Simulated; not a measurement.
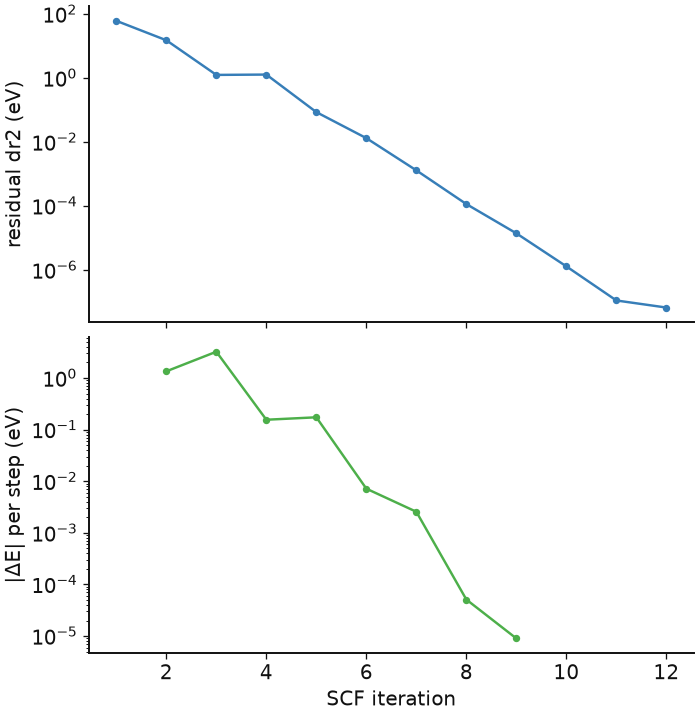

The plot shows the SCF iterations of a calculation: density residual dr2, step-to-step change of the Harris–Foulkes energy. Energy differences below 3 × 10⁻⁶ eV aren't drawn.

TiAl₂C₂ (5 atoms in the cell), run with an electronic-structure code.

```
crystal:
  lattice:
    - [3.6343257709, 0.0, 0.0]
    - [-1.8171628854, 3.1474184432, 0.0]
    - [0.0, 0.0, 8.1408180191]
  atoms:
    - { symbol: Ti, position: [0.0, 0.0, 0.0] }
    - { symbol: Al, position: [0.0, 0.0, 0.3426281476] }
    - { symbol: Al, position: [0.0, 0.0, 0.6573718524] }
    - { symbol: C, position: [0.3333333333, 0.6666666667, 0.0] }
    - { symbol: C, position: [0.6666666667, 0.3333333333, 0.0] }
basis:
  ecutwfc: 420
kpoints:
  mp_grid: { grid: [12, 12, 6] }
hamiltonian:
  xc: pbe
  hubbard: { sites: [{ species: Ti, l: d, u_eff: -5.0 }] }
scf:
  occupations: { method: gaussian, width: 0.1 }
  max_iter: 80
output:
  forces: true
  eigenvalues: true
  stress: true
```

Run as:
```bash
dft run input.yaml --threads 1 --pin off --max-ram 2560MiB --backend cpu --events-out ev --progress --plain --runs-dir out
```

### How did this run end?

Converged, in 12 iterations. The residual falls almost steadily, with no more than small rises or pauses.

### Read the residual at the first and at the last step drawn.

It starts near 60 and ends near 7 × 10⁻⁸ eV.

### Is anything amiss with this input?

The input holds a fault (an enormous or negative U). The SCF closed all the same, which doesn't make the results meaningful for the real system.

Cost: the run behind this (5 atoms in its input) needed 13 s of wall time on one thread of Arm Neoverse V1, with a peak memory of 0.51 GiB. The host was shared, and the program was a development build.
